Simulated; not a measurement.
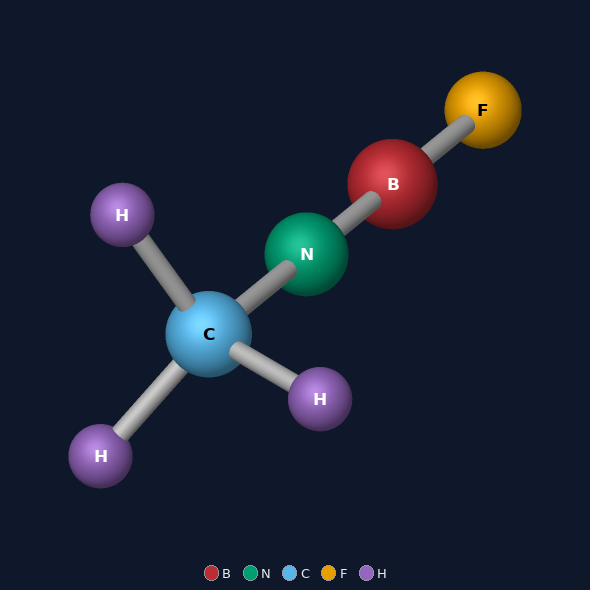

Sticks follow a distance rule. Harmonic vibrations computed with RKS PBE0-D4/def2-TZVP at a stationary point of the same level.

### Is this a minimum or a saddle point?

A minimum: no imaginary frequency, and the lowest mode lies at 172 cm⁻¹.

### How many vibrational modes are there, and where do they lie?

15 modes: 172, 172, 443, 443, 758, 1147, 1147, 1300, 1459, 1490, 1490, 2240, 3025, 3085, 3086 cm⁻¹.

Cost: the PBE0-D4/def2-TZVP vibrational analysis behind this (7 atoms in its input) took 21 s (wall time) on 4 threads of Arm Neoverse V1. The host was shared with other jobs. The program was a development build.
